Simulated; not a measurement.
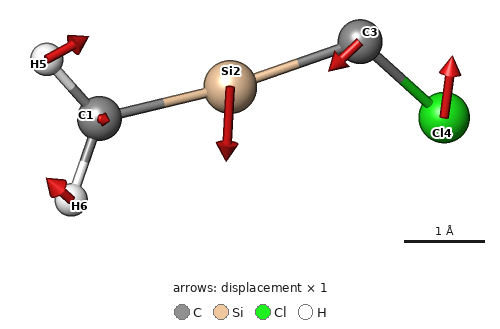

A relaxation of C2H2ClSi (multiplicity 2). The starting structure is drawn; red arrows show the displacements, at their true length. The two geometries are superimposed by the best rigid fit.

The picture is a ball-and-stick view, seen at a tilt.

The run prepares the start of a later molecular dynamics calculation, from a guessed geometry.

Method: UKS PBE-D4/STO-3G. Set-up: collinear spin; force threshold 0.02 eV/Å; at most 40 steps.

Question: What happened in the run?

Answer: The atom that moves furthest after the best rigid fit is Si2 (0.98 Å). By element the largest moves are Si 0.98 Å, Cl 0.81 Å, H 0.65 Å, C 0.55 Å. Near-neighbour distances that change, for instance: Si2–C3 1.770 → 1.708 Å, C3–Cl4 1.733 → 1.773 Å, C1–H5 1.079 → 1.101 Å. Bond angles that change, for instance: C1–Si2–C3 173.4° → 117.2°, Si2–C3–Cl4 121.1° → 140.5°. Over 9 accepted moves (12 points after the start) the energy falls by 28.4 kcal/mol. Largest force component: 3.8 eV/Å at the start, 0.014 eV/Å at the end. The line search rejected the trial steps at points 5, 10, 11 of the run, counted from 0.

Limits of the set-up: STO-3G is a minimal basis, so the numbers are rough.

The PBE-D4/STO-3G relaxation behind this (6 atoms in its input) took 28 s on one thread of Arm Neoverse V1, with a peak memory of 0.13 GiB. The command was `dft run input.yaml --threads 1 --pin off --max-ram 2048MiB --backend cpu --events-out ev --progress --plain --runs-dir out`. The host was shared with other jobs. The program was a development build.
